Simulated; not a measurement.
Geometry relaxation of GeF4

- system: GeF4, SMILES [F][Ge]([F])([F])[F]
- method: HF/STO-3G, RHF

The geometry comes from this level: PBE0-D4/def2-TZVP. Figures and captions count atoms from 1; the log counts them from 0 in places.

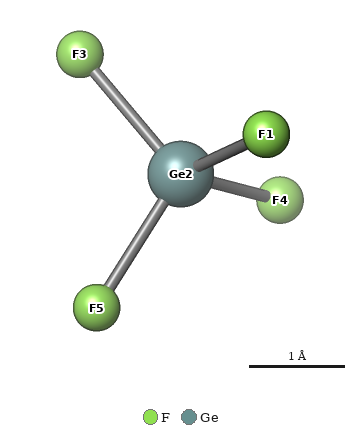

**Figure 1.** The structure as given in the input (ball-and-stick view, seen at an oblique angle; atoms are numbered from 1 in the order of the input). Sticks mark near contacts. Bond lengths as drawn: F–Ge 1.69 Å.

Input:
```yaml
crystal:
  periodic: [false, false, false]
  atoms:
    - {symbol: F, position_ang: [-0.454480, 0.095450, 1.626500]}
    - {symbol: Ge, position_ang: [-0.000000, 0.000000, -0.000000]}
    - {symbol: F, position_ang: [1.278170, -1.095570, -0.164850]}
    - {symbol: F, position_ang: [-1.316060, -0.525960, -0.923330]}
    - {symbol: F, position_ang: [0.492370, 1.526090, -0.538320]}
basis:
  gaussian: {orbitals: STO-3G}
hamiltonian: {xc: hf}
relax: {f_tol: 0.002}
output: {orbitals: {seedname: orbitals}}
```

Hardware: 1 thread of Arm Neoverse V2, 24 GiB of memory available, shared host.

Launched with:
```bash
dft run job.yaml --threads 1 --pin off --max-ram 3480MiB --events-out events.jsonl --progress --plain --runs-dir runs
```

The program's output:
```
The last accepted step is kept in runs//last_step.txt (removed where the run ends without a failure and the disk answers)
Functional definition: HF
  name "HF"
  exchange = exact_x
  correlation = 0
499 factors; integrals over basis functions are off by at most 7.1e-6 eV
mean field evaluation 1: about -66499.5940 eV, gradient 2.8e1 eV
mean field evaluation 2: about -66499.6705 eV, gradient 2.8e1 eV
mean field evaluation 4: about -66503.3978 eV, gradient 1.7e0 eV
mean field evaluation 8: about -66503.4165 eV, gradient 8.4e-5 eV
mean field -66503.41653511 eV, -2443.9554800307 hartree, gradient 6.5e-6 eV, S^2 0.000000; 0 other end points of the search recorded, 0 dependent functions left out
the calculation of the forces begins
reference -66503.41653511 eV, -2443.9554800307 hartree; 34, 34 occupied and 4, 4 virtual orbitals, 499 factors
relax step   1: F+E_penalty+E_count = -66503.41653511 eV  Δ(F+E_penalty+E_count) = +0.000e0 eV  max|allowed force component| = 9.619e-1 eV/Å  Δτ_max = 0.0000 Å  (23 SCF iters, accepted)
these checks for a lower state are left out or cut short: starts, cluster_reference, orbital_swaps, neighbouring_geometries, increment
499 factors; integrals over basis functions are off by at most 7.3e-6 eV
mean field evaluation 16: about -66503.4644 eV, gradient 2.5e-4 eV
mean field -66503.46439914 eV, -2443.9572390012 hartree, gradient 6.1e-6 eV, S^2 0.000000; 0 other end points of the search recorded, 0 dependent functions left out
the calculation of the forces begins
reference -66503.46439914 eV, -2443.9572390012 hartree; 34, 34 occupied and 4, 4 virtual orbitals, 499 factors
relax step   2: F+E_penalty+E_count = -66503.46439914 eV  Δ(F+E_penalty+E_count) = -4.786e-2 eV  max|allowed force component| = 5.186e-1 eV/Å  Δτ_max = 0.0155 Å  (22 SCF iters, accepted)
these checks for a lower state are left out or cut short: starts, cluster_reference, orbital_swaps, neighbouring_geometries, increment
499 factors; integrals over basis functions are off by at most 7.5e-6 eV
mean field -66503.48267912 eV, -2443.9579107780 hartree, gradient 5.6e-6 eV, S^2 0.000000; 0 other end points of the search recorded, 0 dependent functions left out
the calculation of the forces begins
reference -66503.48267912 eV, -2443.9579107780 hartree; 34, 34 occupied and 4, 4 virtual orbitals, 499 factors
relax step   3: F+E_penalty+E_count = -66503.48267912 eV  Δ(F+E_penalty+E_count) = -1.828e-2 eV  max|allowed force component| = 2.732e-2 eV/Å  Δτ_max = 0.0176 Å  (21 SCF iters, accepted)
these checks for a lower state are left out or cut short: starts, cluster_reference, orbital_swaps, neighbouring_geometries, increment
499 factors; integrals over basis functions are off by at most 7.5e-6 eV
mean field evaluation 32: about -66503.4827 eV, gradient 5.5e-6 eV
mean field -66503.48272717 eV, -2443.9579125437 hartree, gradient 5.5e-6 eV, S^2 0.000000; 0 other end points of the search recorded, 0 dependent functions left out
the calculation of the forces begins
reference -66503.48272717 eV, -2443.9579125437 hartree; 34, 34 occupied and 4, 4 virtual orbitals, 499 factors
relax step   4: F+E_penalty+E_count = -66503.48272717 eV  Δ(F+E_penalty+E_count) = -4.805e-5 eV  max|allowed force component| = 2.810e-4 eV/Å  Δτ_max = 0.0009 Å  (22 SCF iters, accepted)
```

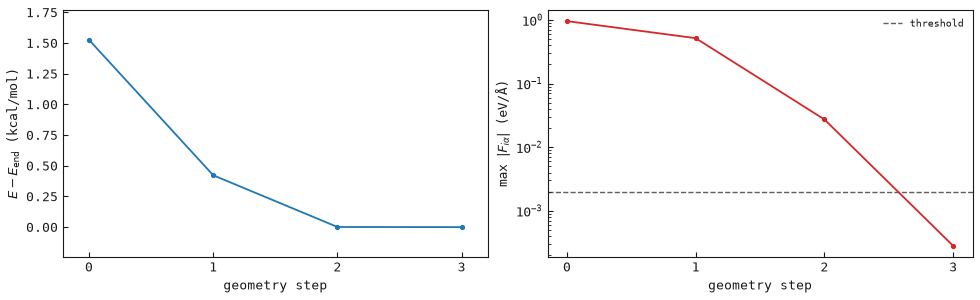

**Figure 2.** Progress of the relaxation, step by step (the first geometry is step 0 here and step 1 in the log).

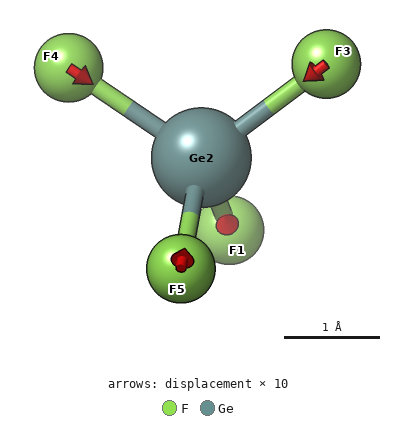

**Figure 3.** The starting structure with the displacements as red arrows, magnified 10 times (ball-and-stick view, seen at a tilt). The two geometries are laid on each other by the best rigid fit. The largest moves after the best rigid fit, 0.032 Å, are those of F1, F3, F4 and F5. Ge stays in place. Among the contacts that change: F1–Ge2 1.691 → 1.659 Å. After 3 geometry steps the energy has fallen by 1.53 kcal/mol. Largest force component: 0.96 eV/Å at the start, 0.00028 eV/Å at the end. (Atoms are counted from 1 in the order of the input.)

```
499 factors; integrals over basis functions are off by at most 7.5e-6 eV
mean field -66503.48272717 eV, -2443.9579125437 hartree, gradient 5.5e-6 eV, S^2 0.000000; 1 other end points of the search recorded, 0 dependent functions left out
the calculation of the forces begins
reference -66503.48272717 eV, -2443.9579125437 hartree; 34, 34 occupied and 4, 4 virtual orbitals, 499 factors
Total energy: -66503.48272717 eV, -2443.9579125437 hartree
Atom 0 at    -0.445860     0.093630     1.595492 Å, force     0.000052    -0.000015    -0.000281 eV/Å
Atom 1 at     0.000000     0.000002     0.000000 Å, force    -0.000001    -0.000000    -0.000001 eV/Å
Atom 2 at     1.253826    -1.074668    -0.161737 Å, force    -0.000204     0.000200     0.000011 eV/Å
Atom 3 at    -1.290991    -0.515952    -0.905697 Å, force     0.000211     0.000079     0.000177 eV/Å
Atom 4 at     0.483025     1.496997    -0.528059 Å, force    -0.000058    -0.000264     0.000094 eV/Å
Dipole moment:     0.000000     0.000000     0.000000 e Å
```

Trajectory as extended XYZ (Å, eV, eV/Å), 4 frames, from step=1 to step=4:
```
5
Properties=species:S:1:pos:R:3:forces:R:3 step=1 energy=-66503.41653
F    -0.4545    0.0954    1.6265    0.2686  -0.0565  -0.9619
Ge    0.0000    0.0000    0.0000   -0.0001   0.0000  -0.0001
F     1.2782   -1.0956   -0.1648   -0.7558   0.6480   0.0974
F    -1.3161   -0.5260   -0.9233    0.7783   0.3110   0.5463
F     0.4924    1.5261   -0.5383   -0.2910  -0.9025   0.3184
5
Properties=species:S:1:pos:R:3:forces:R:3 step=2 energy=-66503.46440
F    -0.4503    0.0946    1.6116    0.1448  -0.0304  -0.5186
Ge    0.0000    0.0000    0.0000   -0.0001   0.0000   0.0000
F     1.2665   -1.0855   -0.1634   -0.4074   0.3493   0.0525
F    -1.3040   -0.5212   -0.9149    0.4196   0.1677   0.2945
F     0.4879    1.5121   -0.5334   -0.1569  -0.4866   0.1716
5
Properties=species:S:1:pos:R:3:forces:R:3 step=3 energy=-66503.48268
F    -0.4456    0.0936    1.5947   -0.0077   0.0016   0.0273
Ge    0.0000    0.0000    0.0000    0.0000   0.0000   0.0000
F     1.2532   -1.0741   -0.1617    0.0215  -0.0184  -0.0028
F    -1.2903   -0.5157   -0.9052   -0.0221  -0.0089  -0.0155
F     0.4828    1.4962   -0.5278    0.0083   0.0256  -0.0090
5
Properties=species:S:1:pos:R:3:forces:R:3 step=4 energy=-66503.48273
F    -0.4459    0.0936    1.5955    0.0001   0.0000  -0.0003
Ge    0.0000    0.0000    0.0000    0.0000   0.0000   0.0000
F     1.2538   -1.0747   -0.1617   -0.0002   0.0002   0.0000
F    -1.2910   -0.5160   -0.9057    0.0002   0.0001   0.0002
F     0.4830    1.4970   -0.5281   -0.0001  -0.0003   0.0001
```

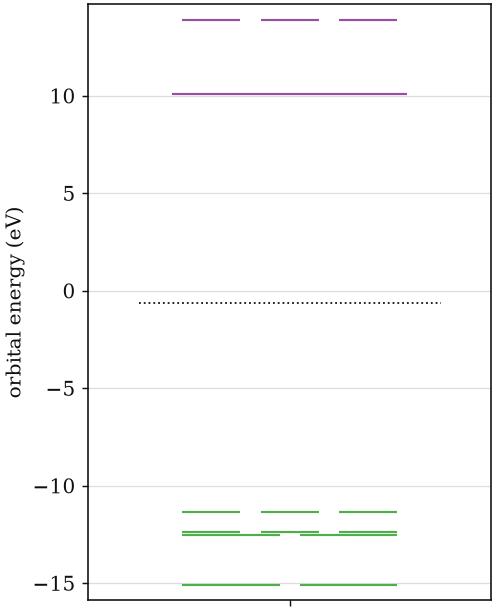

**Figure 4.** Orbital energies near the frontier; the dotted line parts filled from empty levels, and levels within 0.02 eV of each other stand side by side. Highest filled −11.34 eV, lowest empty 10.07 eV, 21.41 eV apart.

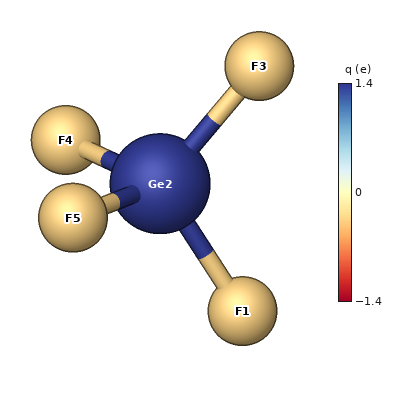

**Figure 5.** Mulliken charges, as the colour of each atom (ball-and-stick view, seen at a tilt; atoms are numbered from 1 in the order of the input; Mulliken charges depend strongly on the basis). By element: F −0.34 and Ge +1.37 e.

Results in brief:

| quantity | value |
| --- | --- |
| outcome | converged |
| total energy | −2443.957913 hartree |
| basis functions | 38 |
| largest force | 0.000 eV/Å |
| SCF solution under orbital rotations | stable |
| HOMO | −11.34 eV |
| LUMO | 10.07 eV |
| dipole moment | 0.00 D |
| wall time | 2.7 s |
| peak memory | 0.091 GiB |
